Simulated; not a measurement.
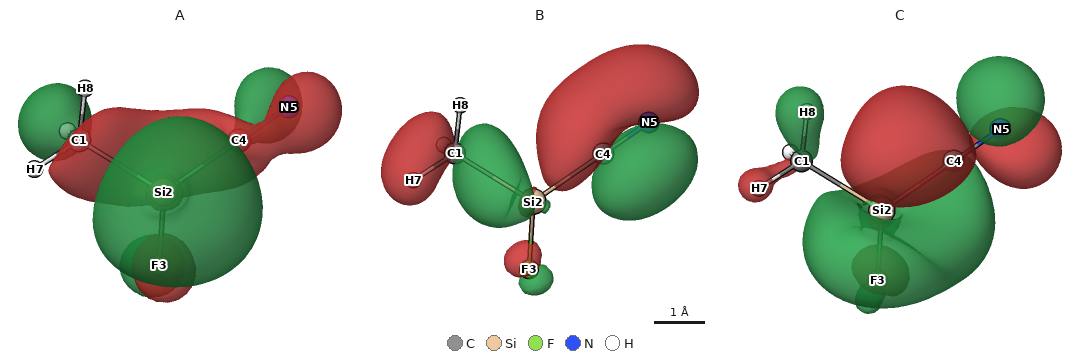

The picture shows: C2H3FNSi (SMILES C[Si](F)C#N) (doublet). Three frontier orbitals at ±0.08 Å⁻³ᐟ² (green and red are the two phases), in no order.

Geometry: PBE0-D4/def2-TZVP.

Level of theory: UKS PBE0-D4/def2-TZVPP.

```xyz
8

C    -0.7201   -0.6947    0.6146
Si    0.6482    0.5374    0.4074
F     2.0731   -0.1686    0.5492
C     0.5858    1.2708   -1.2859
N     0.5011    1.8297   -2.2920
H    -0.5897   -1.5110   -0.1019
H    -0.7237   -1.1073    1.6247
H    -1.6824   -0.2134    0.4281
```

Which picture is the HOMO−1, the HOMO and the LUMO? All are α orbitals.

Answer. B is the HOMO−1 (α) (−10.15 eV). By Hirshfeld shares it lies mainly on N5 (about 45 %), C4 (about 35 %), C1 (about 10 %) and Si2 (about 5 %). A is the HOMO (α) (−6.96 eV). Its weight (Hirshfeld) is mainly on Si2 (about 65 %), C1 (about 10 %), N5 (about 5 %), C4 (about 5 %) and F3 (about 5 %). C is the LUMO (α) (−1.11 eV). By Hirshfeld shares it lies mainly on Si2 (about 40 %), N5 (about 25 %), C4 (about 25 %) and F3 (about 5 %).

What is the gap between the highest occupied and lowest empty α orbitals?

Answer. 5.85 eV between the orbital energies.

Cost: the PBE0-D4/def2-TZVPP single point behind this (8 atoms in its input) took 2.8 s of wall time on 4 threads of Intel Xeon at 2.8 GHz. Launch command: `dft run in.yaml --threads 4 --pin off --events-out ev --progress --plain --max-ram 10444MiB`. The host was shared, so the time is rough. The program was a development build.
